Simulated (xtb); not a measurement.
Polarizability calculation, with input and output: CH7ClSi2

- system: CH7ClSi2
- method: PTB (xtb 6.7.1 later snapshot)

The geometry comes from this level: PBE0-D4/def2-TZVP.

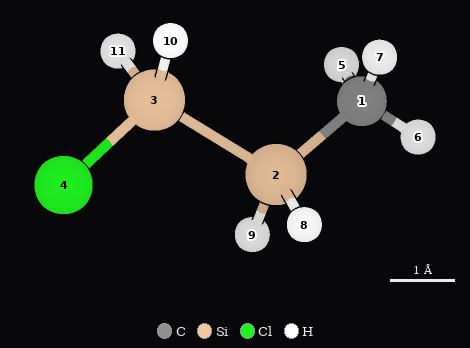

**Figure 1.** The input geometry (ball-and-stick view, seen at a tilt; atoms are numbered from 1 in the order of the input). Bond lengths as drawn: Cl–Si 2.07 Å, C–H 1.09 Å, C–Si 1.88 Å, H–Si 1.49 Å and Si–Si 2.34 Å.

### Input file (geom.xyz)
```
11
CH7ClSi2
C     -0.678900     1.645700     0.279900
Si    -0.473800     0.059900    -0.701800
Si     0.951800    -1.442200     0.388900
Cl     1.133200    -3.151300    -0.758900
H     -1.106900     1.443800     1.264100
H     -1.345300     2.334100    -0.244900
H      0.281900     2.145300     0.420800
H      0.103800     0.342100    -2.044800
H     -1.787100    -0.614900    -0.894200
H      2.316900    -0.884800     0.579400
H      0.429600    -1.850800     1.719500
```

Machine: 1 thread of Arm Neoverse V1, 24 GiB of memory available, shared host.

Launched with:
```bash
xtb geom.xyz --alpha --ptb > geom.out 2> xtb.err
```

### Output
```
* xtb version 6.7.1
   ID    Z sym.   atoms
    1    6 C      1
    2   14 Si     2, 3
    3   17 Cl     4
    4    1 H      5-11

           -------------------------------------------------
          |                Calculation Setup                |
           -------------------------------------------------

          program call               : xtb geom.xyz --alpha --ptb
          coordinate file            : geom.xyz
          omp threads                :                     1

           -------------------------------------------------
          |                      P T B                      |
           -------------------------------------------------

                              @@@ @

          ...................................................
          :                      SETUP                      :
          :.................................................:
          :  # atomic orbitals                  87          :
          :  # shells                           41          :
          :  # electrons                        26          :
          :  # open shells                       0          :
          :  max. iterations                     2          :
          :  Hamiltonian                       PTB          :
          :  PC potential                    false          :
          :  electronic temp.          300.0000000     K    :
          :  -> integral cutoff          0.2500000E+02      :
          :  verbosity level                     2          :
          ...................................................

          --- Calculation progress: ---
              1st iteration...
              2nd iteration...
          --- Two-step SCF done. ---

           -------------------------------------------------
          |                Property Printout                |
           -------------------------------------------------

    * Orbital Energies and Occupations

         #    Occupation            Energy/Eh            Energy/eV
      -------------------------------------------------------------
         1        2.0000           -0.9905686             -26.9547
         2        2.0000           -0.8709448             -23.6996
         3        2.0000           -0.7615909             -20.7239
         4        2.0000           -0.6635445             -18.0560
         5        2.0000           -0.5291214             -14.3981
         6        2.0000           -0.5184928             -14.1089
         7        2.0000           -0.4888200             -13.3015
         8        2.0000           -0.4801353             -13.0651
         9        2.0000           -0.4558172             -12.4034
        10        2.0000           -0.4312815             -11.7358
        11        2.0000           -0.4061354             -11.0515
        12        2.0000           -0.3690373             -10.0420
        13        2.0000           -0.3594776              -9.7819 (HOMO)
        14                          0.1092027               2.9716 (LUMO)
        15                          0.1518989               4.1334
        16                          0.1538532               4.1866
        17                          0.1735111               4.7215
        18                          0.2028486               5.5198
        19                          0.2362356               6.4283
        20                          0.2432543               6.6193
        21                          0.2522324               6.8636
        22                          0.2545727               6.9273
        23                          0.2725709               7.4170
        24                          0.2995829               8.1521
       ...                                ...                  ...
        87                        199.7790947            5436.2659
      -------------------------------------------------------------
                  HL-Gap            0.4686804 Eh           12.7534 eV
             Fermi-level            0.0000000 Eh            0.0000 eV

    * Atomic partial charges (q)     Shell populations (p)
    ------------------------------------------------------------------------------------
      #  sym   q                     1          2          3          4          5
    ------------------------------------------------------------------------------------
      1  C    -0.32202               0.56655    0.29620    2.22908    1.07048    0.15971
      2  Si    0.39208               0.68419    0.19346    1.91014    0.51733    0.30279
      3  Si    0.35996               0.70624    0.20306    1.83541    0.52160    0.37372
      4  Cl   -0.19758               1.32379    0.52000    4.09282    1.22094    0.04003
      5  H     0.03006               0.67067    0.14137    0.15790
      6  H     0.03170               0.67249    0.13747    0.15835
      7  H     0.03003               0.67067    0.14140    0.15790
      8  H    -0.07545               0.76922    0.23567    0.07056
      9  H    -0.07544               0.76920    0.23567    0.07056
     10  H    -0.08697               0.77354    0.24273    0.07071
     11  H    -0.08638               0.77311    0.24255    0.07072
    ------------------------------------------------------------------------------------
      total:   0.00000

Wiberg/Mayer (AO) data.
largest (>0.10) Wiberg bond orders for each atom

 ---------------------------------------------------------------------------
     #   Z sym  total        # sym  WBO       # sym  WBO       # sym  WBO
 ---------------------------------------------------------------------------
     1   6      4.049 --     6      1.023     5      1.021     7      1.021
                             2      0.936
     2  14      3.629 --     9      0.961     8      0.961     1      0.936
                             3      0.802
     3  14      3.636 --    11      0.982    10      0.982     4      0.864
                             2      0.802
     4  17      0.956 --     3      0.864
     5   1      1.073 --     1      1.021
     6   1      1.060 --     1      1.023
     7   1      1.073 --     1      1.021
     8   1      1.052 --     2      0.961
     9   1      1.052 --     2      0.961
    10   1      1.063 --     3      0.982
    11   1      1.063 --     3      0.982
 ---------------------------------------------------------------------------

Topologies differ in total number of bonds
Writing topology from bond orders to xtbtopo.mol

 --------------------------------------
    Molecular dipole moment (a.u.)
    X        Y        Z
 --------------------------------------
   -0.1787   0.7516   0.3431
 --------------------------------------
    Total dipole moment (a.u. / Debye):
    0.8454   2.1487

 --------------------------------------
    Molecular quadrupole tensor: (a.u.)
         X         Y         Z
    X    1.5222
    Y    6.0599   -2.8284
    Z   -0.6483   -6.3681    1.3063

 --------------------------------------
    Numerical polarizability tensor: (a.u.)
         X         Y         Z
    X   61.6923   -4.6101    1.4392
    Y   -4.6101   74.6112    6.0008
    Z    1.4392    6.0008   65.8790
 --------------------------------------
    Total isotropic dipole polarizability (a.u. / Å³):
   67.3942   9.9868

------------------------------------------------------------------------
------------------------------------------------------------------------
 total:
 *  cpu-time:     0 d,  0 h,  0 min,  0.034 sec
 * ratio c/w:     1.000 speedup
 SCF:
 *  cpu-time:     0 d,  0 h,  0 min,  0.033 sec
 * ratio c/w:     1.000 speedup
```

### Summary

- outcome: converged
- electrons treated: 26
- HOMO: −9.78 eV
- LUMO: 2.97 eV
- dipole moment: 2.15 D
- peak memory: 0.076 GiB
